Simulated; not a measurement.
# CH9NOSi2: molecular dynamics, part 3 of 3

Purpose: to follow the molecule's vibrations and see whether its bonds hold. The start is relaxed first. Runs: 166 steps of 1 fs at constant energy (fourth-order Milne integrator), with velocities drawn for 500 K; 166 steps of 0.25 fs at constant energy, with velocities drawn for 700 K; 166 steps of 0.5 fs under a Langevin thermostat at 300 K. SMILES of the start: CO[SiH2][SiH2]N.

RHF/6-31G. The steps go on from the part before.

## 14. Frames and traces

The trajectory, every 9 steps (energies from step 0):

```
time (fs)  T (K)  potential energy change (meV/atom)
      0.0    279                                 0.0
      4.5    166                                14.6
      9.0    179                                15.6
     13.5    158                                17.4
     18.0    222                                16.4
     22.5    290                                14.4
     27.0    224                                26.6
     31.5    243                                21.0
     36.0    195                                24.1
     40.5    293                                17.4
     45.0    244                                24.1
     49.5    192                                27.8
     54.0    161                                28.2
     58.5    214                                24.2
     63.0    195                                27.2
     67.5    174                                27.0
     72.0    181                                29.9
     76.5    132                                33.9
     81.0    231                                20.3
     83.0    235                                16.6
```

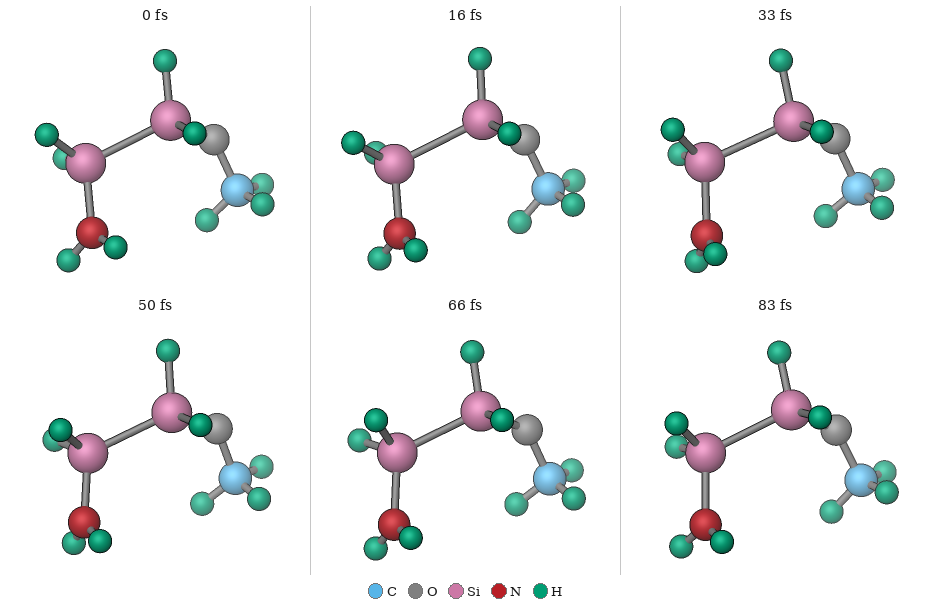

The system at six times, viewed from a chosen angle. Sticks join atoms within a bonding distance in each frame.

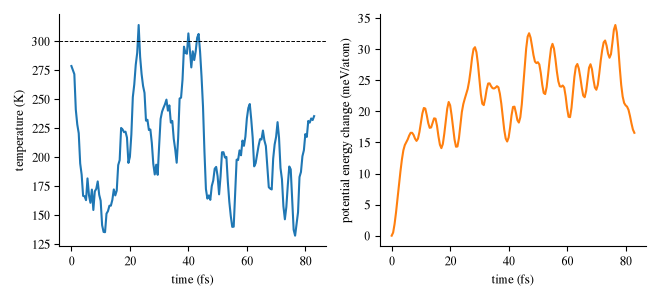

Traces against time; each panel has its own scale. The dashed line is the set temperature.

## 15. Frames from the trajectory

Positions (Å) and forces (eV/Å):

```xyz
14
time_fs=12.0 T=151 dE=0.2715
C    -0.921    2.096    0.612    1.271   -0.175   -0.939
O     0.182    1.392    1.199   -0.486    0.195    0.021
Si    1.361    0.290    0.630   -0.735   -0.163   -0.885
Si    0.309   -1.799   -0.098    1.120    0.106    1.251
N    -0.656   -1.554   -1.513   -1.784   -0.148   -0.786
H    -1.370    2.723    1.355   -0.106    0.015    0.210
H    -0.559    2.702   -0.226   -0.099    0.106    0.428
H    -1.621    1.409    0.179   -0.523   -0.318    0.201
H     2.266    0.154    1.748    0.553   -0.281    0.631
H     2.115    0.897   -0.520   -0.042    0.000   -0.013
H     1.274   -2.893   -0.461    0.304    0.130    0.478
H    -0.507   -2.286    1.105    0.108    0.167   -0.733
H    -1.527   -2.074   -1.547    0.666    0.700   -0.510
H    -0.385   -1.093   -2.365   -0.247   -0.335    0.645
14
time_fs=23.5 T=287 dE=0.2497
C    -0.928    2.077    0.625   -0.022    0.764    0.950
O     0.173    1.417    1.197    1.232   -1.244   -0.051
Si    1.379    0.307    0.606   -0.486    0.339   -0.276
Si    0.385   -1.820   -0.145   -1.096    0.504    0.549
N    -0.717   -1.597   -1.545    2.491    0.307    1.063
H    -1.331    2.669    1.431   -0.277    0.148   -0.038
H    -0.626    2.761   -0.149    0.028   -0.069   -0.485
H    -1.688    1.401    0.302   -0.264   -0.393   -0.481
H     2.344    0.040    1.734   -0.312    0.104   -0.224
H     2.122    1.045   -0.508   -0.171   -0.400    0.285
H     1.464   -2.841   -0.327    0.007    0.050   -0.173
H    -0.530   -2.325    0.966    0.422    0.175   -0.296
H    -1.626   -1.892   -1.634   -1.837   -0.731    0.249
H    -0.325   -1.314   -2.392    0.284    0.446   -1.072
14
time_fs=35.5 T=207 dE=0.3334
C    -0.962    2.083    0.672    0.477   -1.038   -0.028
O     0.213    1.417    1.196   -1.086    0.902    0.140
Si    1.342    0.329    0.566    1.055   -1.151    0.393
Si    0.441   -1.794   -0.163   -0.550    0.760   -0.932
N    -0.697   -1.635   -1.587   -0.836   -0.461    0.714
H    -1.406    2.716    1.426    0.254   -0.246    0.056
H    -0.721    2.646   -0.195    0.523    0.848   -0.425
H    -1.668    1.355    0.302   -0.313   -0.272    0.477
H     2.348   -0.095    1.692   -0.821    0.558   -0.709
H     2.161    0.978   -0.521   -0.179   -0.032    0.079
H     1.699   -2.615   -0.390   -0.515    0.004   -0.168
H    -0.381   -2.414    0.919    0.080   -0.022   -0.042
H    -1.696   -1.833   -1.526    1.226    0.017    0.457
H    -0.487   -1.407   -2.529    0.686    0.134   -0.011
14
time_fs=47.5 T=163 dE=0.4463
C    -0.976    2.032    0.658   -0.504   -0.303    0.941
O     0.192    1.478    1.182    0.907   -1.235    0.131
Si    1.280    0.300    0.569    1.184    1.216    0.726
Si    0.424   -1.720   -0.202    1.796   -0.962   -0.696
N    -0.621   -1.679   -1.602   -0.626    0.689   -0.266
H    -1.327    2.638    1.451   -0.665    0.815    0.304
H    -0.748    2.625   -0.183   -0.143    0.531   -1.071
H    -1.744    1.291    0.461    0.137   -0.029   -0.374
H     2.231    0.075    1.762   -0.485   -0.043   -0.783
H     2.065    0.999   -0.549   -0.229   -0.429    0.310
H     1.694   -2.487   -0.677   -0.573    0.407    0.620
H    -0.250   -2.481    0.870   -0.199   -0.108    0.117
H    -1.570   -1.906   -1.355    0.219    0.280   -1.327
H    -0.380   -1.269   -2.512   -0.821   -0.830    1.369
14
time_fs=59.5 T=218 dE=0.3142
C    -0.978    2.111    0.648   -0.633   -0.744   -0.782
O     0.198    1.502    1.148   -0.526    0.556    0.236
Si    1.265    0.309    0.586    0.601    0.843   -0.155
Si    0.414   -1.697   -0.225    0.797   -1.411    0.287
N    -0.603   -1.693   -1.626    0.402    0.635    0.119
H    -1.457    2.728    1.383    0.394    0.202    0.410
H    -0.798    2.698   -0.251    0.226    0.010    0.214
H    -1.713    1.344    0.381    0.170    0.110   -0.002
H     2.153    0.074    1.759    0.048   -0.163   -0.140
H     2.087    0.892   -0.565   -0.214   -0.198    0.374
H     1.740   -2.361   -0.618   -0.391    0.141    0.215
H    -0.250   -2.590    0.764   -0.009    0.141    0.205
H    -1.533   -1.933   -1.714   -1.624   -0.803    0.474
H    -0.323   -1.232   -2.428    0.759    0.680   -1.456
14
time_fs=71.0 T=217 dE=0.3656
C    -0.990    2.193    0.598    0.072   -0.534   -0.191
O     0.144    1.526    1.143    1.121   -0.794   -0.450
Si    1.284    0.314    0.579   -1.607    1.141   -0.040
Si    0.411   -1.705   -0.216   -1.074   -0.160   -0.857
N    -0.637   -1.637   -1.703    0.320    0.107   -0.662
H    -1.371    2.780    1.413   -0.468    0.038   -0.046
H    -0.738    2.854   -0.222    0.256    0.009    0.010
H    -1.722    1.470    0.219    0.124    0.359    0.386
H     2.149   -0.056    1.680    0.361   -0.053    0.791
H     2.176    0.825   -0.493    0.000    0.270   -0.222
H     1.737   -2.302   -0.411    0.559   -0.584   -0.500
H    -0.240   -2.636    0.766   -0.173    0.382   -0.081
H    -1.534   -2.099   -1.761    0.725    0.263    0.278
H    -0.349   -1.274   -2.622   -0.215   -0.444    1.584
14
time_fs=83.0 T=235 dE=0.2318
C    -0.982    2.236    0.543    0.314   -1.232    0.325
O     0.141    1.520    1.126   -0.865   -0.148    0.031
Si    1.279    0.342    0.600   -1.022    0.332   -0.151
Si    0.389   -1.711   -0.231   -0.437    0.546   -1.102
N    -0.627   -1.598   -1.728    0.916    0.145    0.897
H    -1.428    2.828    1.318    0.163    0.249    0.274
H    -0.569    2.869   -0.220   -0.434    0.164   -0.449
H    -1.794    1.563    0.178    1.132    0.453   -0.010
H     2.109   -0.053    1.745    0.212    0.062    0.390
H     2.106    1.029   -0.408    0.401   -0.003   -0.393
H     1.615   -2.511   -0.482    0.211   -0.300    0.064
H    -0.467   -2.404    0.761   -0.035   -0.060    0.158
H    -1.455   -2.148   -1.729   -0.088    0.179   -0.561
H    -0.319   -1.183   -2.591   -0.468   -0.387    0.526
```

On run 3: Against a set 300 K the second half averages 202 K with a spread of 38 K; 25 meV/atom has gone into potential energy, and a thermostat that acts over some 50 fs has not made it up in 83 fs. No bond forms or breaks.

## 16. Outcome

What follows sums up all 3 parts.

| quantity | value |
| --- | --- |
| relaxation of the start | 13 moves, 1.033 eV lower |
| run 1: length | 166 steps of 1 fs |
| run 1: temperature, first and last step | 500 and 247 K |
| run 1: temperature, second half | mean 237 K, from 112 to 345 K |
| run 1: potential energy, second half | +29 meV/atom from this run's first step |
| run 1: largest change of the total energy | 0.06 meV/atom |
| run 1: bonds formed or broken | 0 |
| run 2: length | 166 steps of 0.25 fs |
| run 2: temperature, first and last step | 700 and 498 K |
| run 2: temperature, second half | mean 464 K, from 382 to 569 K |
| run 2: potential energy, second half | +26 meV/atom from this run's first step |
| run 2: largest change of the total energy | 0.05 meV/atom |
| run 2: bonds formed or broken | 0 |
| run 3: length | 166 steps of 0.5 fs |
| run 3: temperature, first and last step | 279 and 235 K |
| run 3: temperature, second half | mean 202 K, from 132 to 306 K |
| run 3: potential energy, second half | +25 meV/atom from this run's first step |
| run 3: bonds formed or broken | 0 |

**Reading.** Mean temperatures of the second halves: 237 K, 464 K, 202 K. No bond formed or broke in any run. Averages from a run of 83 fs with 14 atoms are rough. The nuclei move classically, without zero-point motion, which matters most for hydrogen. In so small a basis the energies are only a sketch.

Cost: 4 timed runs behind this (inputs of 14 atoms) took 28 s to 3.9 min of wall time each, on one thread of Intel Xeon 6975P-C (Granite Rapids). Launch command: `dft run input.yaml --threads 1 --pin off --max-ram 2048MiB --backend cpu --events-out ev --progress --plain --runs-dir out`. The hosts were shared, and the program was a development build.
